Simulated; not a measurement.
**H6OSi2 + K: molecular dynamics**

Purpose: to follow the two partners and see whether they stay together, part or react. The start is relaxed first. Runs: 150 steps of 0.5 fs at constant energy, with velocities drawn for 700 K; 150 steps of 0.5 fs at constant energy, with velocities drawn for 500 K. SMILES of the start: [K+].[SiH3]O[SiH3].

All numbers below are computed with an electronic-structure code (RKS PBE0-D4/def2-mTZVP).

**1. The system as given**

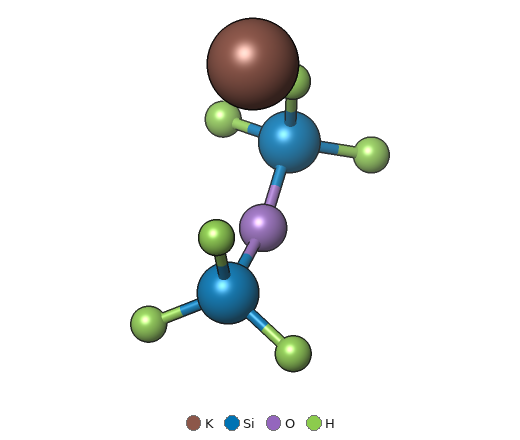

The starting structure, seen from a free direction (potassium brown, silicon blue, oxygen purple, hydrogen green).

Structure file:

```xyz
10

K     0.1235    0.8880   -3.6172
Si    0.6386   -1.5426    0.1753
O     0.0406   -0.1400    0.7228
Si   -0.6646    1.3131    0.7648
H    -0.3585   -2.5730    0.4092
H     1.9336   -1.7179    0.8048
H     0.7810   -1.2650   -1.3208
H    -1.9840    1.1564    1.3530
H    -0.7666    1.6664   -0.7276
H     0.2563    2.2146    1.4356
```

**2. Preparing the start**

File input.yaml:

```yaml
crystal:
  periodic: [false, false, false]
  atoms:
    - { symbol: K, position_ang: [0.1235, 0.888, -3.6172] }
    - { symbol: Si, position_ang: [0.6386, -1.5426, 0.1753] }
    - { symbol: O, position_ang: [0.0406, -0.14, 0.7228] }
    - { symbol: Si, position_ang: [-0.6646, 1.3131, 0.7648] }
    - { symbol: H, position_ang: [-0.3585, -2.573, 0.4092] }
    - { symbol: H, position_ang: [1.9336, -1.7179, 0.8048] }
    - { symbol: H, position_ang: [0.781, -1.265, -1.3208] }
    - { symbol: H, position_ang: [-1.984, 1.1564, 1.353] }
    - { symbol: H, position_ang: [-0.7666, 1.6664, -0.7276] }
    - { symbol: H, position_ang: [0.2563, 2.2146, 1.4356] }
total_charge: 1
basis:
  gaussian: { orbitals: def2-mTZVP }
hamiltonian:
  xc: pbe0
  dispersion: d4
relax:
  f_tol: 0.02
  max_steps: 40
scf:
  lower_state_search: "off"
```

Launch:

```bash
$ dft run input.yaml --threads 2 --pin off --max-ram 3072MiB --backend cpu --events-out ev --progress --plain --runs-dir out
```

Output (excerpt; [...] marks lines left out):

```text
Warning: RAYON_NUM_THREADS=2 ignored (pool sized by the plan → 2); use --threads N
[...]
Functional definition: PBE0
[...]
1125 factors; integrals over basis functions are off by at most 6.5e-4 eV
[...]
mean field -34208.96697505 eV, -1257.1563486625 hartree, gradient 3.2e-6 eV, S^2 0.000000; 0 other end points of the search recorded, 0 dependent functions left out
[...]
reference -34208.96702417 eV, -1257.1563504676 hartree; 30, 30 occupied and 74, 74 virtual orbitals, 1125 factors
relax step   1: F+E_penalty+E_count = -34209.24141472 eV  Δ(F+E_penalty+E_count) = +0.000e0 eV  max|allowed force component| = 1.012e0 eV/Å  Δτ_max = 0.0000 Å  (14 SCF iters, accepted)
[...]
relax step   4: F+E_penalty+E_count = -34209.41969738 eV  Δ(F+E_penalty+E_count) = -8.155e-3 eV  max|allowed force component| = 7.789e-2 eV/Å  Δτ_max = 0.1258 Å  (18 SCF iters, accepted)
[...]
relax step   7: F+E_penalty+E_count = -34209.43025545 eV  Δ(F+E_penalty+E_count) = -3.862e-3 eV  max|allowed force component| = 9.812e-2 eV/Å  Δτ_max = 0.0592 Å  (18 SCF iters, accepted)
[...]
relax step  10: F+E_penalty+E_count = -34209.43290599 eV  Δ(F+E_penalty+E_count) = +1.275e-5 eV  max|allowed force component| = 1.237e-1 eV/Å  Δτ_max = 0.0312 Å  (18 SCF iters, rejected (line search))
[...]
relax step  13: F+E_penalty+E_count = -34209.43516640 eV  Δ(F+E_penalty+E_count) = -4.454e-4 eV  max|allowed force component| = 2.072e-1 eV/Å  Δτ_max = 0.1486 Å  (18 SCF iters, accepted)
[...]
relax step  14: F+E_penalty+E_count = -34209.42479266 eV  Δ(F+E_penalty+E_count) = +1.037e-2 eV  max|allowed force component| = 2.797e-1 eV/Å  Δτ_max = 0.1889 Å  (16 SCF iters, rejected (line search))
[...]
relax step  15: F+E_penalty+E_count = -34209.43673494 eV  Δ(F+E_penalty+E_count) = -1.569e-3 eV  max|allowed force component| = 1.340e-1 eV/Å  Δτ_max = 0.0203 Å  (19 SCF iters, accepted)
[...]
1125 factors; integrals over basis functions are off by at most 7.0e-4 eV
```

**3. The log goes on: start relaxed**

The log, continued:

```text
mean field -34209.16121704 eV, -1257.1634869239 hartree, gradient 1.6e-6 eV, S^2 0.000000; 0 other end points of the search recorded, 0 dependent functions left out
the calculation of the forces begins
reference -34209.16126646 eV, -1257.1634887402 hartree; 30, 30 occupied and 74, 74 virtual orbitals, 1125 factors
relax step  16: F+E_penalty+E_count = -34209.43830048 eV  Δ(F+E_penalty+E_count) = -1.566e-3 eV  max|allowed force component| = 4.582e-2 eV/Å  Δτ_max = 0.0300 Å  (19 SCF iters, accepted)
these checks for a lower state are left out or cut short: stability, starts, cluster_reference, orbital_swaps, neighbouring_geometries, increment
1125 factors; integrals over basis functions are off by at most 7.0e-4 eV
mean field -34209.16074315 eV, -1257.1634695087 hartree, gradient 1.6e-6 eV, S^2 0.000000; 0 other end points of the search recorded, 0 dependent functions left out
the calculation of the forces begins
reference -34209.16079266 eV, -1257.1634713282 hartree; 30, 30 occupied and 74, 74 virtual orbitals, 1125 factors
relax step  17: F+E_penalty+E_count = -34209.43952894 eV  Δ(F+E_penalty+E_count) = -1.228e-3 eV  max|allowed force component| = 3.412e-2 eV/Å  Δτ_max = 0.0270 Å  (18 SCF iters, accepted)
these checks for a lower state are left out or cut short: stability, starts, cluster_reference, orbital_swaps, neighbouring_geometries, increment
1125 factors; integrals over basis functions are off by at most 7.0e-4 eV
mean field evaluation 128: about -34208.8835 eV, gradient 8.6e0 eV
mean field -34209.16557255 eV, -1257.1636469858 hartree, gradient 3.2e-6 eV, S^2 0.000000; 0 other end points of the search recorded, 0 dependent functions left out
the calculation of the forces begins
reference -34209.16562298 eV, -1257.1636488393 hartree; 30, 30 occupied and 74, 74 virtual orbitals, 1125 factors
relax step  18: F+E_penalty+E_count = -34209.44916653 eV  Δ(F+E_penalty+E_count) = -9.638e-3 eV  max|allowed force component| = 1.412e-1 eV/Å  Δτ_max = 0.1954 Å  (16 SCF iters, accepted)
these checks for a lower state are left out or cut short: stability, starts, cluster_reference, orbital_swaps, neighbouring_geometries, increment
1125 factors; integrals over basis functions are off by at most 6.8e-4 eV
mean field -34209.17389825 eV, -1257.1639529497 hartree, gradient 1.3e-6 eV, S^2 0.000000; 0 other end points of the search recorded, 0 dependent functions left out
the calculation of the forces begins
reference -34209.17394981 eV, -1257.1639548447 hartree; 30, 30 occupied and 74, 74 virtual orbitals, 1125 factors
relax step  19: F+E_penalty+E_count = -34209.45440902 eV  Δ(F+E_penalty+E_count) = -5.242e-3 eV  max|allowed force component| = 3.491e-1 eV/Å  Δτ_max = 0.1989 Å  (17 SCF iters, accepted)
these checks for a lower state are left out or cut short: stability, starts, cluster_reference, orbital_swaps, neighbouring_geometries, increment
1125 factors; integrals over basis functions are off by at most 6.9e-4 eV
mean field -34209.18963877 eV, -1257.1645314033 hartree, gradient 1.6e-6 eV, S^2 0.000000; 0 other end points of the search recorded, 0 dependent functions left out
the calculation of the forces begins
reference -34209.18969022 eV, -1257.1645332940 hartree; 30, 30 occupied and 74, 74 virtual orbitals, 1125 factors
relax step  20: F+E_penalty+E_count = -34209.47148920 eV  Δ(F+E_penalty+E_count) = -1.708e-2 eV  max|allowed force component| = 2.344e-1 eV/Å  Δτ_max = 0.0403 Å  (19 SCF iters, accepted)
these checks for a lower state are left out or cut short: stability, starts, cluster_reference, orbital_swaps, neighbouring_geometries, increment
1125 factors; integrals over basis functions are off by at most 6.7e-4 eV
mean field -34209.21383701 eV, -1257.1654206723 hartree, gradient 1.1e-6 eV, S^2 0.000000; 0 other end points of the search recorded, 0 dependent functions left out
the calculation of the forces begins
reference -34209.21388825 eV, -1257.1654225553 hartree; 30, 30 occupied and 74, 74 virtual orbitals, 1125 factors
relax step  21: F+E_penalty+E_count = -34209.49844363 eV  Δ(F+E_penalty+E_count) = -2.695e-2 eV  max|allowed force component| = 1.327e-1 eV/Å  Δτ_max = 0.1995 Å  (17 SCF iters, accepted)
these checks for a lower state are left out or cut short: stability, starts, cluster_reference, orbital_swaps, neighbouring_geometries, increment
1125 factors; integrals over basis functions are off by at most 6.5e-4 eV
mean field evaluation 160: about -34209.2605 eV, gradient 6.3e-4 eV
mean field -34209.26048825 eV, -1257.1671350734 hartree, gradient 8.6e-7 eV, S^2 0.000000; 0 other end points of the search recorded, 0 dependent functions left out
the calculation of the forces begins
reference -34209.26053880 eV, -1257.1671369313 hartree; 30, 30 occupied and 74, 74 virtual orbitals, 1125 factors
relax step  22: F+E_penalty+E_count = -34209.51196684 eV  Δ(F+E_penalty+E_count) = -1.352e-2 eV  max|allowed force component| = 2.296e-1 eV/Å  Δτ_max = 0.1956 Å  (17 SCF iters, accepted)
these checks for a lower state are left out or cut short: stability, starts, cluster_reference, orbital_swaps, neighbouring_geometries, increment
1125 factors; integrals over basis functions are off by at most 6.3e-4 eV
mean field -34209.25536018 eV, -1257.1669466205 hartree, gradient 1.4e-6 eV, S^2 0.000000; 0 other end points of the search recorded, 0 dependent functions left out
the calculation of the forces begins
reference -34209.25541096 eV, -1257.1669484867 hartree; 30, 30 occupied and 74, 74 virtual orbitals, 1125 factors
relax step  23: F+E_penalty+E_count = -34209.52678140 eV  Δ(F+E_penalty+E_count) = -1.481e-2 eV  max|allowed force component| = 1.657e-1 eV/Å  Δτ_max = 0.0867 Å  (18 SCF iters, accepted)
these checks for a lower state are left out or cut short: stability, starts, cluster_reference, orbital_swaps, neighbouring_geometries, increment
1125 factors; integrals over basis functions are off by at most 6.0e-4 eV
mean field -34209.27633195 eV, -1257.1677173189 hartree, gradient 2.8e-6 eV, S^2 0.000000; 0 other end points of the search recorded, 0 dependent functions left out
the calculation of the forces begins
reference -34209.27638217 eV, -1257.1677191646 hartree; 30, 30 occupied and 74, 74 virtual orbitals, 1125 factors
relax step  24: F+E_penalty+E_count = -34209.54402780 eV  Δ(F+E_penalty+E_count) = -1.725e-2 eV  max|allowed force component| = 7.341e-2 eV/Å  Δτ_max = 0.1650 Å  (16 SCF iters, accepted)
these checks for a lower state are left out or cut short: stability, starts, cluster_reference, orbital_swaps, neighbouring_geometries, increment
1125 factors; integrals over basis functions are off by at most 5.9e-4 eV
mean field -34209.28254356 eV, -1257.1679455914 hartree, gradient 1.4e-6 eV, S^2 0.000000; 0 other end points of the search recorded, 0 dependent functions left out
the calculation of the forces begins
reference -34209.28259371 eV, -1257.1679474345 hartree; 30, 30 occupied and 74, 74 virtual orbitals, 1125 factors
relax step  25: F+E_penalty+E_count = -34209.54810741 eV  Δ(F+E_penalty+E_count) = -4.080e-3 eV  max|allowed force component| = 1.913e-2 eV/Å  Δτ_max = 0.0700 Å  (18 SCF iters, accepted)
these checks for a lower state are left out or cut short: stability, starts, cluster_reference, orbital_swaps, neighbouring_geometries, increment
1125 factors; integrals over basis functions are off by at most 5.6e-4 eV
mean field -34209.28457576 eV, -1257.1680202731 hartree, gradient 1.5e-6 eV, S^2 0.000000; 0 other end points of the search recorded, 0 dependent functions left out
the calculation of the forces begins
reference -34209.28462606 eV, -1257.1680221218 hartree; 30, 30 occupied and 74, 74 virtual orbitals, 1125 factors
relax step  26: F+E_penalty+E_count = -34209.54888315 eV  Δ(F+E_penalty+E_count) = -7.757e-4 eV  max|allowed force component| = 1.039e-1 eV/Å  Δτ_max = 0.1264 Å  (18 SCF iters, accepted)
these checks for a lower state are left out or cut short: stability, starts, cluster_reference, orbital_swaps, neighbouring_geometries, increment
1125 factors; integrals over basis functions are off by at most 5.6e-4 eV
mean field evaluation 192: about -34209.2637 eV, gradient 2.2e-3 eV
mean field -34209.28639574 eV, -1257.1680871563 hartree, gradient 1.5e-6 eV, S^2 0.000000; 0 other end points of the search recorded, 0 dependent functions left out
the calculation of the forces begins
reference -34209.28644596 eV, -1257.1680890019 hartree; 30, 30 occupied and 74, 74 virtual orbitals, 1125 factors
relax step  27: F+E_penalty+E_count = -34209.55075477 eV  Δ(F+E_penalty+E_count) = -1.872e-3 eV  max|allowed force component| = 5.093e-2 eV/Å  Δτ_max = 0.0182 Å  (19 SCF iters, accepted)
these checks for a lower state are left out or cut short: stability, starts, cluster_reference, orbital_swaps, neighbouring_geometries, increment
1125 factors; integrals over basis functions are off by at most 5.6e-4 eV
mean field -34209.28668935 eV, -1257.1680979462 hartree, gradient 1.5e-6 eV, S^2 0.000000; 0 other end points of the search recorded, 0 dependent functions left out
the calculation of the forces begins
reference -34209.28673955 eV, -1257.1680997912 hartree; 30, 30 occupied and 74, 74 virtual orbitals, 1125 factors
relax step  28: F+E_penalty+E_count = -34209.55173410 eV  Δ(F+E_penalty+E_count) = -9.793e-4 eV  max|allowed force component| = 1.333e-2 eV/Å  Δτ_max = 0.0361 Å  (19 SCF iters, accepted)
Total energy: -34209.55178430 eV, -1257.1778400062 hartree
Atom 0 at     0.441674     0.931077    -3.457866 Å, force    -0.003339    -0.000798    -0.002721 eV/Å
Atom 1 at     0.577939    -1.467021     0.071523 Å, force    -0.006078     0.012438     0.002744 eV/Å
Atom 2 at     0.045891     0.079244    -0.274600 Å, force    -0.000205    -0.001309     0.009915 eV/Å
Atom 3 at    -0.667151     1.273738     0.652118 Å, force     0.006378    -0.013331    -0.003575 eV/Å
Atom 4 at    -0.528071    -2.269975     0.642970 Å, force     0.002306    -0.001234    -0.001228 eV/Å
Atom 5 at     1.739106    -1.413019     0.989940 Å, force    -0.002236    -0.000299     0.002289 eV/Å
Atom 6 at     0.992879    -2.015543    -1.249272 Å, force     0.003468    -0.000853    -0.005131 eV/Å
Atom 7 at    -1.902782     0.757241     1.285341 Å, force     0.000306     0.002712    -0.000480 eV/Å
Atom 8 at    -0.991549     2.350069    -0.324470 Å, force     0.000779     0.004760    -0.003869 eV/Å
Atom 9 at     0.291966     1.774189     1.664217 Å, force    -0.001379    -0.002085     0.002057 eV/Å
Dipole moment:     0.259373     0.548181    -2.037129 e Å
Checks for a lower state left out: stability, starts, cluster_reference, orbital_swaps, neighbouring_geometries, increment
```

Run time: 2 min. Hardware: 2 threads of Arm Neoverse N1, shared host; peak memory 0.21 GiB.

Step by step:

| step | energy from step 1 (eV) | largest force component (eV/Å) |
| --- | --- | --- |
| 1 | 0.0000 | 1.0117 |
| 2 | -0.1646 | 0.3145 |
| 3 | -0.1701 | 0.1333 |
| 4 | -0.1783 | 0.0779 |
| 5 | -0.1791 | 0.0574 |
| 6 | -0.1850 | 0.0828 |
| 7 | -0.1888 | 0.0981 |
| 8 | -0.1910 | 0.0132 |
| 9 | -0.1915 | 0.0321 |
| 10x | -0.1915 | 0.1237 |
| 11 | -0.1920 | 0.0196 |
| 12 | -0.1933 | 0.0518 |
| 13 | -0.1938 | 0.2072 |
| 14x | -0.1834 | 0.2797 |
| 15 | -0.1953 | 0.1340 |
| 16 | -0.1969 | 0.0458 |
| 17 | -0.1981 | 0.0341 |
| 18 | -0.2078 | 0.1412 |
| 19 | -0.2130 | 0.3491 |
| 20 | -0.2301 | 0.2344 |
| 21 | -0.2570 | 0.1327 |
| 22 | -0.2706 | 0.2296 |
| 23 | -0.2854 | 0.1657 |
| 24 | -0.3026 | 0.0734 |
| 25 | -0.3067 | 0.0191 |
| 26 | -0.3075 | 0.1039 |
| 27 | -0.3093 | 0.0509 |
| 28 | -0.3103 | 0.0133 |

Step 1 is the start. 2 steps were tried and not accepted (marked x).

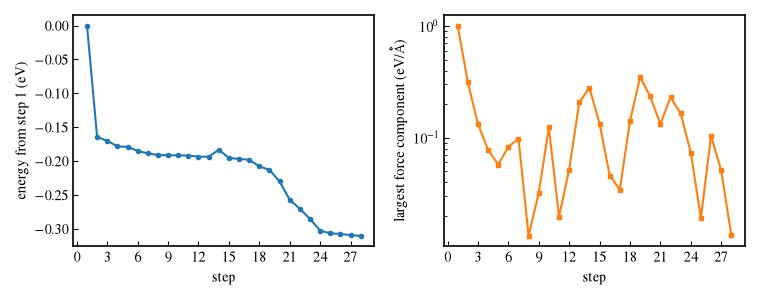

How energy and force went from step to step.

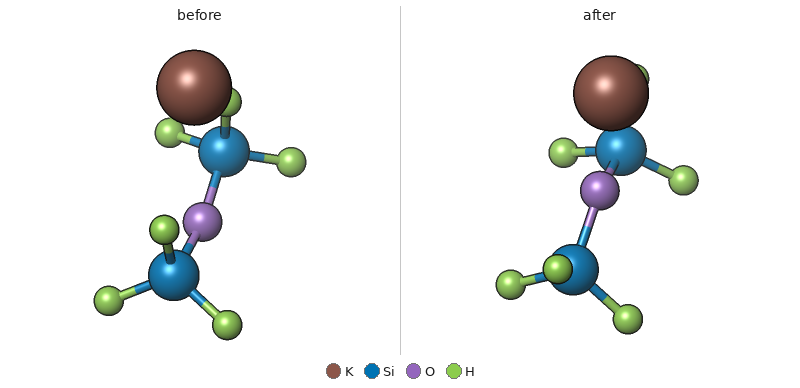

Before and after, at one scale.

After: Bond lengths: Si2–O3 1.671 Å, O3–Si4 1.672 Å, Si2–H5 1.481 Å, Si2–H6 1.481 Å, Si2–H7 1.489 Å, Si4–H8 1.481 Å, Si4–H9 1.489 Å, Si4–H10 1.481 Å. Angles: Si2–O3–Si4 133.0°, O3–Si2–H5 110.1°, O3–Si2–H6 110.1°, O3–Si2–H7 104.2°, H5–Si2–H6 111.5°, H5–Si2–H7 110.5°, H6–Si2–H7 110.2°, O3–Si4–H8 110.1°, O3–Si4–H9 104.2°, O3–Si4–H10 110.1°, H8–Si4–H9 110.5°, H8–Si4–H10 111.5°, H9–Si4–H10 110.2°.

**4. Run 1**

150 steps of 0.5 fs at constant energy, with velocities drawn for 700 K, from the relaxed start.

File input.yaml:

```yaml
crystal:
  periodic: [false, false, false]
  atoms:
    - { symbol: K, position_ang: [0.441674, 0.931077, -3.457866] }
    - { symbol: Si, position_ang: [0.577939, -1.467021, 0.071523] }
    - { symbol: O, position_ang: [0.045891, 0.079244, -0.2746] }
    - { symbol: Si, position_ang: [-0.667151, 1.273738, 0.652118] }
    - { symbol: H, position_ang: [-0.528071, -2.269975, 0.64297] }
    - { symbol: H, position_ang: [1.739106, -1.413019, 0.98994] }
    - { symbol: H, position_ang: [0.992879, -2.015543, -1.249272] }
    - { symbol: H, position_ang: [-1.902782, 0.757241, 1.285341] }
    - { symbol: H, position_ang: [-0.991549, 2.350069, -0.32447] }
    - { symbol: H, position_ang: [0.291966, 1.774189, 1.664217] }
total_charge: 1
basis:
  gaussian: { orbitals: def2-mTZVP }
hamiltonian:
  xc: pbe0
  dispersion: d4
md:
  timestep: 0.5
  n_steps: 150
  ensemble: nve
  temperature: 700.0
  initial_velocities: maxwell_boltzmann
  seed: 909718
scf:
  lower_state_search: "off"
```

Launch:

```bash
$ dft run input.yaml --threads 2 --pin off --max-ram 3072MiB --backend cpu --events-out ev --progress --plain --runs-dir out
```

Output (excerpt; [...] marks lines left out):

```text
Warning: RAYON_NUM_THREADS=2 ignored (pool sized by the plan → 2); use --threads N
[...]
Functional definition: PBE0
[...]
1129 factors; integrals over basis functions are off by at most 5.7e-4 eV
[...]
mean field -34209.28669527 eV, -1257.1680981640 hartree, gradient 2.8e-6 eV, S^2 0.000000; 0 other end points of the search recorded, 0 dependent functions left out
[...]
reference -34209.28674548 eV, -1257.1681000088 hartree; 30, 30 occupied and 74, 74 virtual orbitals, 1129 factors
md step     0: t =     0.00 fs  T =   700.0 K  F+E_penalty+E_count = -34209.55174005 eV  E_kin = 0.723856 eV  conserved = -34208.82788406 eV  (14 SCF iters)
[...]
md step    18: t =     9.00 fs  T =   435.6 K  F+E_penalty+E_count = -34209.27708427 eV  E_kin = 0.450414 eV  conserved = -34208.82667000 eV  (13 SCF iters, 9 dispersion substeps)
[...]
md step    36: t =    18.00 fs  T =   507.8 K  F+E_penalty+E_count = -34209.35131894 eV  E_kin = 0.525073 eV  conserved = -34208.82624621 eV  (13 SCF iters, 11 dispersion substeps)
[...]
md step    54: t =    27.00 fs  T =   453.3 K  F+E_penalty+E_count = -34209.29536091 eV  E_kin = 0.468784 eV  conserved = -34208.82657663 eV  (13 SCF iters, 11 dispersion substeps)
[...]
md step    72: t =    36.00 fs  T =   445.1 K  F+E_penalty+E_count = -34209.28786726 eV  E_kin = 0.460311 eV  conserved = -34208.82755655 eV  (19 SCF iters, 11 dispersion substeps)
md step    73: t =    36.50 fs  T =   445.2 K  F+E_penalty+E_count = -34209.28796968 eV  E_kin = 0.460412 eV  conserved = -34208.82755807 eV  (19 SCF iters, 11 dispersion substeps)
md step    74: t =    37.00 fs  T =   436.2 K  F+E_penalty+E_count = -34209.27854107 eV  E_kin = 0.451090 eV  conserved = -34208.82745086 eV  (19 SCF iters, 11 dispersion substeps)
```

**5. The output, continued: dynamics from the start**

Output, continued (excerpt; [...] marks lines left out):

```text
md step    75: t =    37.50 fs  T =   419.5 K  F+E_penalty+E_count = -34209.26108489 eV  E_kin = 0.433816 eV  conserved = -34208.82726930 eV  (19 SCF iters, 11 dispersion substeps)
[...]
md step    94: t =    47.00 fs  T =   450.5 K  F+E_penalty+E_count = -34209.29246613 eV  E_kin = 0.465820 eV  conserved = -34208.82664569 eV  (13 SCF iters, 11 dispersion substeps)
[...]
md step   113: t =    56.50 fs  T =   266.2 K  F+E_penalty+E_count = -34209.10172440 eV  E_kin = 0.275315 eV  conserved = -34208.82640933 eV  (13 SCF iters, 11 dispersion substeps)
[...]
md step   132: t =    66.00 fs  T =   472.9 K  F+E_penalty+E_count = -34209.31665518 eV  E_kin = 0.489037 eV  conserved = -34208.82761783 eV  (19 SCF iters, 11 dispersion substeps)
[...]
Atom 1 at     0.559605    -1.627922     0.262356 Å, force    -0.665201    -1.053488     0.486132 eV/Å
Atom 2 at     0.412193    -0.040735    -0.071799 Å, force    -0.531887     2.037404    -0.492097 eV/Å
Atom 3 at    -0.571492     1.282708     0.255049 Å, force     0.620656    -0.994204     0.007694 eV/Å
Atom 4 at     0.120196    -2.321077    -0.977093 Å, force     0.251909    -0.159540    -0.068977 eV/Å
Atom 5 at    -0.427949    -1.933162     1.326612 Å, force     0.037057    -0.133406     0.067119 eV/Å
Atom 6 at     1.913979    -2.003240     0.716628 Å, force     0.123137     0.110288    -0.182581 eV/Å
Atom 7 at    -1.989604     0.971434     0.443077 Å, force    -0.295812    -0.318950    -0.070595 eV/Å
Atom 8 at    -0.460975     2.161187    -0.923310 Å, force     0.056927     0.138749    -0.487363 eV/Å
Atom 9 at    -0.072968     2.008673     1.388504 Å, force     0.344227     0.439346     0.679905 eV/Å
Dipole moment:     0.066810     0.708265    -1.985395 e Å
Checks for a lower state left out: stability, starts, cluster_reference, orbital_swaps, neighbouring_geometries, increment
```

Run time: 10 min. Hardware: 2 threads of Arm Neoverse N1, shared host; peak memory 0.21 GiB.

[end of part 1 of 2]
